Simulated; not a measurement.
CsNa (built on the sites of a database entry of LiAg), space group Pm-3m: phonon branches.

Level of theory: DFT PBEsol, scalar-relativistic, plane waves, PAW. Run with cutoff 420 eV, 8×8×8 k-mesh, 2×2×2 q-mesh, Methfessel-Paxton occupations, smearing width 0.15 eV, volume 0.97 of the rest volume. The program's warnings: vibrations at or below zero. With no gap, or one that is small against the smearing, the frequencies hang on the k mesh and the smearing, most of all near Kohn anomalies. Spin-orbit coupling is left out, which can matter for the heavy elements here. The starting cell was built on a prototype and not taken from a measurement, so the phase need not exist.

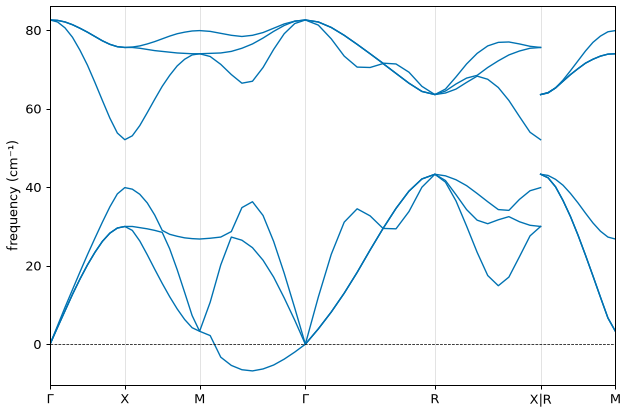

Phonon branches along the path.

Question: Describe the result.

The highest branch reaches 82.6 cm⁻¹ on this path, at Γ. The lowest value on the path is -6.8 cm⁻¹ between M and Γ (imaginary, drawn negative). With 2 atoms in the cell there are 6 branches, three of them acoustic and zero at Γ. The masses differ by a factor of 5.8 (Cs against Na): the 3 top branches, three for each Na, split off, and on this path no mode lies between 43 and 52 cm⁻¹.

Cost of the run (DFPT phonons, PBEsol, CsNa, 2 atoms, k-mesh 8×8×8, cutoff 420 eV, q-mesh 2×2×2): 45 s of wall time on 4 threads of Arm Neoverse V2, shared host.

[Hosts, paths, dates, database ids (printed as entryN), source tags and the programs' standing remarks are cut or masked in the printed files.]
